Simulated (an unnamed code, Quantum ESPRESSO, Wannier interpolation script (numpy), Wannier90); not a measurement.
# Do two codes agree on the Hall response of 1T MoClI monolayer?, part 2 of 3

The same cell of 1T MoClI monolayer goes through two programs. Which numbers are robust?

unnamed code, and Quantum ESPRESSO with Wannier90; PBE with U = 1 eV on Mo, plane waves, spinors with spin–orbit coupling; Wannier interpolation.

So far. Step 4 (The state with spin–orbit coupling, the unnamed code): The run ends ferromagnetic, in the typed pattern. Step 5 (Topological invariants): A finite Chern number means a quantised Hall conductance where the Fermi energy lies in the gap. But these bands overlap the next ones in energy by 0.87 eV, so the system conducts: the index belongs to the lowest 28 bands, and no quantised response follows.

**7. Sums over the zone**

Level of this step: Wannier interpolation of PBE+U plane-wave DFT on spinors with spin-orbit coupling, norm-conserving fully relativistic potentials; rigid bands, intrinsic parts; majority spin along the axis (Wannier interpolation script (numpy)).

Now the model is summed over the zone. Several meshes show the convergence; the finer ones use the symmetry of the state to skip equivalent points.

A script picks the subspace from the projections, lowers the spread by a short descent, and takes spin and orbital operators from the orthonormalised projections. Pairs of states closer than 0.02 eV are damped in the spin and orbital sums (the key broadening serves the optics alone). Meshes are rounded to multiples of the Wannier mesh, and the results are averaged over the point group, which imposes its zeros and equalities. The tops of the windows are set anew from the energies on the Wannier mesh. The cell holds 16.1 Å along the normal, vacuum included. Logs give S/cm of that cell; tables and results give the sheet's conductance, and components with a current or field along the normal have no meaning. The axis is that of the majority spin, which the programs print as a positive magnetization.

Contents of berry.in:

```
seed = w
model = projections
fermi_energy = 1.23078
temperature = 300
threads = 4
electrons = 20
moments = -0.000 0.000 1.391  -0.000 -0.000 0.060  -0.000 -0.000 0.016
meshes = 48 48 1  104 104 1  160 160 1
reduce_mesh = true
outer_window = -16.18 10.91
frozen_window = -16.18 3.42
subspace_iterations = 15
spread_steps = 150
start = atomic
broadening = 0.1
plane = -0.5 -0.5 -0.0  1 0 0  0 1 0
plane_points = 61
node_window = 0.2
node_mesh = 14
tight_binding_limit = true
bands_file = bands.tsv
path = 0 0 0  0.5 -0 -0  0.33333333 0.33333333 -0  0 0 0
check_window = 1.5
```

The run is started by

```console
$ python berry.py berry.in
```

The log of the run:

```text
Wannier interpolation of Berry-phase quantities

 bands 62, functions 28, k-points 16 (4 4 1), neighbours 8
 states in the outer window: 50 to 53; frozen: 25 to 27
 subspace: Omega_I = 36.0861 A^2 after 15 iterations; least singular value of the projections 3.59e-01; spread descent 150 steps; share on the trial orbitals 0.9762
 total spread 42.2321 A^2
   n      centre (A)                     spread (A^2)
   1    0.0000    0.0000    9.0148     3.1585
   2    0.0000   -0.0011    8.9463     3.0578
   3    0.0005   -0.0043    8.0851     1.4970
   4    0.0001   -0.0381    8.0825     1.7610
   5   -0.0002    0.0198    8.1175     1.5141
   6    0.0003    0.0223    8.1187     1.5882
[...]
sums are averaged over 6 operations of the point group (3 with time reversal)
 Fermi level of the model for 20 electrons at 300 K: 1.2372 eV (+6 meV from the typed one)

 bands on the path within 1.5 eV of the Fermi level: miss against the run's own, r.m.s. 19.5 meV, largest 77 meV (602 levels)
 model ready after 3 s

 anomalous Hall conductivity at the Fermi level (S/cm)
   mesh            T = 0: yz          zx          xy    |  T: yz          zx          xy       seconds   points summed
   48   48    1          0.0         0.0       -92.3  |         0.0         0.0       -88.4       1.0      2304
  104  104    1          0.0         0.0       -78.8  |         0.0         0.0       -90.5       0.9      2016
  160  160    1          0.0         0.0       -91.7  |         0.0         0.0       -90.8       1.9      4592
 mesh 48 48 1: spin Hall z:xy x:yz y:zx     -42.2      -1.8      -3.5; orbital      83.5     -73.0     -80.8; Nernst   0.000   0.000  -0.238
 mesh 104 104 1: spin Hall z:xy x:yz y:zx     -43.1      -1.8      -3.5; orbital      85.6     -73.0     -79.8; Nernst   0.000   0.000  -0.214
 mesh 160 160 1: spin Hall z:xy x:yz y:zx     -43.3      -1.8      -3.5; orbital      86.0     -73.0     -80.3; Nernst   0.000   0.000  -0.214
 without the off-diagonal position elements, mesh 104 104 1, at T:         0.0         0.0       -91.2
 largest part removed by the averaging on the shifted mesh 48 48 1 (noise of model and mesh): ahc 0, shc 1, ohc 8

 at the Fermi level, T = 300 K: states below 20.000, density of states 0.936 /eV a cell
 anomalous Nernst conductivity yz zx xy (A/(m K)):     0.000     0.000    -0.214
 plasma energies xx yy zz (eV):    1.540    1.540    0.000
 spin moment of the model (muB):    0.000    0.000    1.998
 orbital moment about the atoms (muB):   0.0000   0.0000   0.0660
 spin Hall conductivity ((hbar/e) S/cm); rows current, columns field
   x         1.2        0.0        0.0
             0.0       -1.2       -1.8
             0.0        3.5        0.0
   y         0.0       -1.2        1.8
            -1.2        0.0        0.0
            -3.5        0.0        0.0
   z         0.0      -43.3        0.0
            43.3        0.0        0.0
             0.0        0.0        0.0
 orbital (atom-centred) Hall conductivity ((hbar/e) S/cm); rows current, columns field
   x        84.9        0.0        0.0
             0.0      -84.9      -73.0
             0.0       80.3        0.0
   y         0.0      -84.9       73.0
           -84.9        0.0        0.0
           -80.3        0.0        0.0
   z         0.0       86.0        0.0
           -86.0        0.0        0.0
             0.0        0.0        0.0
 Berry curvature dipole D_ab:   0.0000   0.0001   0.0000  -0.0001   0.0000   0.0000   0.0000   0.0000   0.0000

[...]
curvature map on 61 x 61 points: largest |Omega| x y z (A^2)        1.2        1.3      118.0

 touching points of neighbouring bands within 0.2 eV: 0 found (0 s; the search isn't exhaustive)
    k (fractional)              lower band  E-EF (eV)  Chern number

 done after 9 s
```

It took 9.4 s on 4 threads of Arm Neoverse V1, shared host; peak memory 0.14 GiB.

The model follows the run's bands within 1.5 eV of the Fermi energy to 20 meV r.m.s. and 77 meV at worst, inside the 50 and 400 meV that were set as limits.

On the meshes from coarse to fine the Hall conductance at 300 K reads -0.368, -0.377 and -0.378 e²/h. The last step changes it by under 1 %, so at the Fermi energy the sum has settled for this model.

On the meshes from coarse to fine the spin Hall component z:xy at 300 K reads -0.176, -0.179 and -0.180 (hbar/e) e²/h. The last step changes it by under 1 %, so at the Fermi energy the sum has settled for this model.

T = 300 K, mesh [160, 160, 1]. The anomalous Hall conductivity, xy by shift of the Fermi energy, zero at the neutral filling:

```csv
shift of the Fermi energy (eV),"anomalous Hall conductivity, xy (e²/h)"
-1.4,0.418
-1.2,0.132
-1.0,0.041
-0.8,-0.003
-0.6,-0.0100
-0.4,-0.184
-0.2,-0.133
0.0,-0.378
0.2,-0.344
0.4,-0.531
0.6,-0.936
0.8,-0.036
1.0,-0.547
1.2,0.0130
1.4,0.140
```

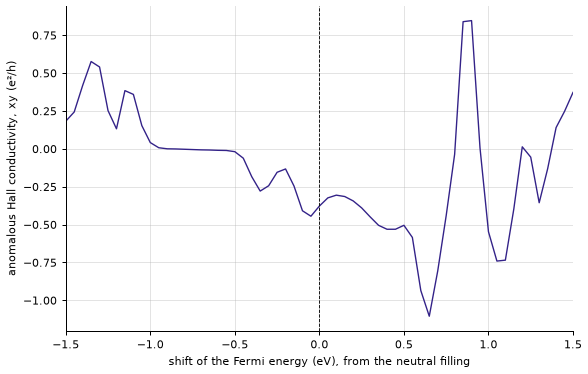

Anomalous Hall conductivity, xy, plotted against shift of the Fermi energy.

T = 300 K, mesh [160, 160, 1]. Spin Hall conductivity, z:xy against shift of the Fermi energy, zero at the neutral filling:

```csv
shift of the Fermi energy (eV),"spin Hall conductivity, z:xy ((hbar/e) e²/h)"
-1.4,-0.207
-1.2,-0.0850
-1.0,-0.019
-0.8,0
-0.6,-0.00600
-0.4,-0.09
-0.2,-0.069
0.0,-0.180
0.2,-0.17
0.4,-0.269
0.6,-0.460
0.8,-0.744
1.0,-0.094
1.2,0.0820
1.4,-0.0560
```

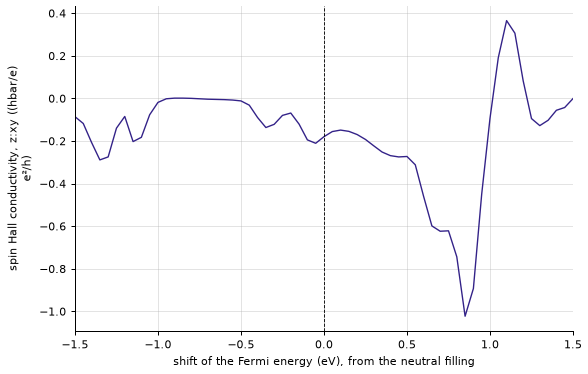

Spin Hall conductivity, z:xy against shift of the Fermi energy.

**8. SCF on spinors, Quantum ESPRESSO**

The second program starts from the same cell and the same pattern of moments (typed as fractions of the valence charge, somewhat larger).

Starting order: parallel moments, majority spin along (0.00, 0.00, 1.00).

Contents of scf.in:

```
&control
  calculation = 'scf', prefix = 'w', outdir = './tmp', pseudo_dir = './pseudo'
/
&system
  ibrav = 0, nat = 3, ntyp = 3
  ecutwfc = 68
  occupations = 'smearing', smearing = 'fd', degauss = 0.003675
  nbnd = 39
  noncolin = .true., lspinorb = .true.
  starting_magnetization(1) = 0.214, angle1(1) = 0.0000, angle2(1) = 0.0000
/
&electrons
  conv_thr = 1e-09, mixing_beta = 0.4, mixing_mode = 'plain', electron_maxstep = 100
/
CELL_PARAMETERS angstrom
 3.81669847 0.00000000 -0.00000000
 -1.90834924 3.30535784 -0.00000000
 -0.00000000 -0.00000000 16.13000000
ATOMIC_SPECIES
 Mo 1.0 Mo.upf
 Cl 1.0 Cl.upf
 I 1.0 I.upf
ATOMIC_POSITIONS crystal
 Mo 0.00000000 0.00000000 0.50689743
 Cl 0.33333333 0.66666667 0.59064548
 I 0.66666667 0.33333333 0.40245709
K_POINTS automatic
 6 6 1 0 0 0
HUBBARD ortho-atomic
 U Mo-4d 1.0
```

The run is started by

```console
$ OMP_NUM_THREADS=1 mpirun -n 4 pw.x -nk 4 -in scf.in > scf.out
```

The log of the run:

```text
[excerpt: banner, timings and solver notes left out]
Program PWSCF v.7.5 starts
     bravais-lattice index     =            0
     lattice parameter (alat)  =       7.2125  a.u.
     unit-cell volume          =    1373.2111 (a.u.)^3
     number of atoms/cell      =            3
     number of atomic types    =            3
     number of electrons       =        28.00
     number of Kohn-Sham states=           39
[...]
Note: The following floating-point exceptions are signalling: IEEE_UNDERFLOW_FLAG
Note: The following floating-point exceptions are signalling: IEEE_UNDERFLOW_FLAG
Note: The following floating-point exceptions are signalling: IEEE_UNDERFLOW_FLAG
Note: The following floating-point exceptions are signalling: IEEE_UNDERFLOW_FLAG
Note: The following floating-point exceptions are signalling: IEEE_UNDERFLOW_FLAG
Note: The following floating-point exceptions are signalling: IEEE_UNDERFLOW_FLAG
[key lines of the parts left out:]
total magnetization       =     0.00    -0.00     2.00 Bohr mag/cell
!    total energy              =    -199.17306882 Ry
the Fermi energy is     1.2393 ev
convergence has been achieved in  17 iterations
```

Numbers from this step:

```yaml
fermi_energy: 1.239 eV
magnetization: 0, 0, 2 μB
absolute_magnetization: 2.07 μB
```

The run ends ferromagnetic, in the typed pattern.

**9. Non-self-consistent run**

This interface needs every point of a uniform mesh, without symmetry, and many empty states for the outer window.

Contents of nscf.in:

```
&control
  calculation = 'nscf', prefix = 'w', outdir = './tmp', pseudo_dir = './pseudo', verbosity = 'low'
/
&system
  ibrav = 0, nat = 3, ntyp = 3
  ecutwfc = 68
  occupations = 'smearing', smearing = 'fd', degauss = 0.003675
  nbnd = 102
  noncolin = .true., lspinorb = .true.
  starting_magnetization(1) = 0.214, angle1(1) = 0.0000, angle2(1) = 0.0000
  nosym = .true., noinv = .true.
/
&electrons
  conv_thr = 1e-09, mixing_beta = 0.4, mixing_mode = 'plain', electron_maxstep = 100, diago_full_acc = .true.
/
CELL_PARAMETERS angstrom
 3.81669847 0.00000000 -0.00000000
 -1.90834924 3.30535784 -0.00000000
 -0.00000000 -0.00000000 16.13000000
ATOMIC_SPECIES
 Mo 1.0 Mo.upf
 Cl 1.0 Cl.upf
 I 1.0 I.upf
ATOMIC_POSITIONS crystal
 Mo 0.00000000 0.00000000 0.50689743
 Cl 0.33333333 0.66666667 0.59064548
 I 0.66666667 0.33333333 0.40245709
K_POINTS crystal
16
 0.0000000000 0.0000000000 0.0000000000 0.06250000
 0.0000000000 0.2500000000 0.0000000000 0.06250000
 0.0000000000 0.5000000000 0.0000000000 0.06250000
 ... (the rest of the uniform mesh)
HUBBARD ortho-atomic
 U Mo-4d 1.0
```

The run is started by

```console
$ OMP_NUM_THREADS=1 mpirun -n 4 pw.x -nk 4 -in nscf.in > nscf.out
```

The log of the run:

```text
[excerpt: banner, timings and solver notes left out]
[banner, memory and clock lines left out]
     bravais-lattice index     =            0
     lattice parameter (alat)  =       7.2125  a.u.
     unit-cell volume          =    1373.2111 (a.u.)^3
     number of atoms/cell      =            3
     number of atomic types    =            3
     number of electrons       =        28.00
     number of Kohn-Sham states=          102
     kinetic-energy cutoff     =      68.0000  Ry
     charge density cutoff     =     272.0000  Ry
[...]
11.6143  11.6702  11.8354  11.9089  12.2531  12.3178  12.4773  12.6353
    13.7240  13.8033  13.9534  14.0287  14.1276  14.2932  14.6046  14.7180
    15.0342  15.1315  15.3599  15.4820  15.5166  15.5913  15.7147  15.7949
    16.4001  16.5309  16.7015  16.8353  17.2485  17.3937  17.8391  17.9713
    17.9954  18.0770  18.4165  18.5792  18.8849  18.9684
     the Fermi energy is     1.4007 ev
     (compare with:     1.2393 eV, computed in scf)
     XML data file, pseudopotentials, collected wavefunctions
     Hubbard U routines
     Hubbard U routines
```

**10. The interface to Wannier90**

Overlaps between neighbouring points give spreads and the position operator; the spin matrices serve the spin current.

Contents of pw2wan.in:

```
&inputpp
  outdir = './tmp', prefix = 'w', seedname = 'w'
  write_mmn = .true., write_amn = .true., write_spn = .true., spn_formatted = .true.
/
```

The run is started by

```console
$ OMP_NUM_THREADS=1 mpirun -n 4 pw2wannier90.x -in pw2wan.in > pw2wannier90.out
```

The log of the run:

```text
[excerpt: banner, timings and solver notes left out]
[banner, memory and clock lines left out]
     Reading nscf_save data
     ./tmp/w.save/
     IMPORTANT: XC functional enforced from input :
     Exchange-correlation= PBE
                           (   1   4   3   4   0   0   0)
     Any further DFT definition will be discarded
     Please, verify this is what you really want
     Reading collected, re-writing distributed wavefunctions
      Spin CASE ( non-collinear )
  Wannier mode is: standalone
  -----------------
  *** Reading nnkp
  -----------------
[...]
0.000000    0.000000    2.142243  2  1  1    1.000000
[... cut ...]
  *** Compute  A projections
  Number of local k points =       16
  AMN calculated
  ---------------
  *** Compute  M
  ---------------
  Number of local k points =       16
  MMN calculated
  ------------------
  *** Compute  Spin
  ------------------
  Number of local k points =       16
  SPIN calculated
  *** Orbital terms are not computed
  *** SHC terms are not computed
  ----------------
  *** Write bands
  ----------------
  *** Plot info is not printed
  *** Parity info is not printed
  ------------
  *** Stop pp
  ------------
     Internal routines:
     Internal routines:
```

**11. Wannier90**

The subspace is chosen for smoothness across the zone with the frozen states kept; with no localisation steps the functions are the projections of the trial orbitals on that subspace.

Contents of w.win:

```
num_wann = 28
num_bands = 94
exclude_bands = 1-8
dis_win_max = 18.09
dis_froz_max = 3.42
dis_num_iter = 40
dis_conv_tol = 1e-7
dis_mix_ratio = 0.8
num_iter = 0
conv_tol = 1e-6
conv_window = 4
num_print_cycles = 50
guiding_centres = true
spinors = true
spn_formatted = true
write_u_matrices = true
begin projections
f=0.000000,0.000000,0.506897:s;d
f=0.333333,0.666667,0.590645:s;p
f=0.666667,0.333333,0.402457:s;p
end projections
begin unit_cell_cart
ang
 3.81669847 0.00000000 -0.00000000
 -1.90834924 3.30535784 -0.00000000
 -0.00000000 -0.00000000 16.13000000
end unit_cell_cart
begin atoms_frac
Mo 0.00000000 0.00000000 0.50689743
Cl 0.33333333 0.66666667 0.59064548
I 0.66666667 0.33333333 0.40245709
end atoms_frac
mp_grid = 4 4 1
begin kpoints
 0.0000000000 0.0000000000 0.0000000000
 0.0000000000 0.2500000000 0.0000000000
 0.0000000000 0.5000000000 0.0000000000
 ... (the rest of the uniform mesh)
end kpoints
```

The run is started by

```console
$ OMP_NUM_THREADS=1 mpirun -n 4 wannier90.x w > wannier90.out
```

The log of the run:

```text
[excerpt: banners, tables of k-points and intermediate centres left out]
                                    SYSTEM
                                    ------
                              Lattice Vectors (Ang)
                    a_1     3.816698   0.000000  -0.000000
                    a_2    -1.908349   3.305358  -0.000000
                    a_3    -0.000000  -0.000000  16.130000
                   Unit Cell Volume:     203.48889  (Ang^3)
                        Reciprocal-Space Vectors (Ang^-1)
                    b_1     1.646236   0.950455   0.000000
[...]
 All done: wannier90 exiting
```

Wannier90's subspace iteration was stopped at its cap, which is common practice; the check of the interpolation is the first test of the model.

This step gave:

```
gauge-invariant spread : 33.99 Å²
diagonal spread        : 0.09600 Å²
off-diagonal spread    : 10.99 Å²
total spread           : 45.08 Å²
```

Interpolated by postw90 (geninterp) along a path through the zone, the model misses the run's bands near the Fermi energy by 20 meV r.m.s. (75 meV at most).

[end of part 2 of 3]

[Logs and program files are shortened in this print: banners, set-up blocks, solver, clock and traceback lines can be left out without a mark of their own.]

[Logs are printed without paths, hosts, clocks, repeated set-up lines and the standing remarks that a program may print on its own settings, such as how far it seeks lower states.]

[Hosts, paths, dates, database ids (printed as entryN), source tags and the programs' standing remarks are cut or masked in the printed files.]

[Where a cell is said to come from a database of computed structures, the database is the Materials Project.]

[Lattice constants of own cells that a recipe calls measured were typed without a cited source.]
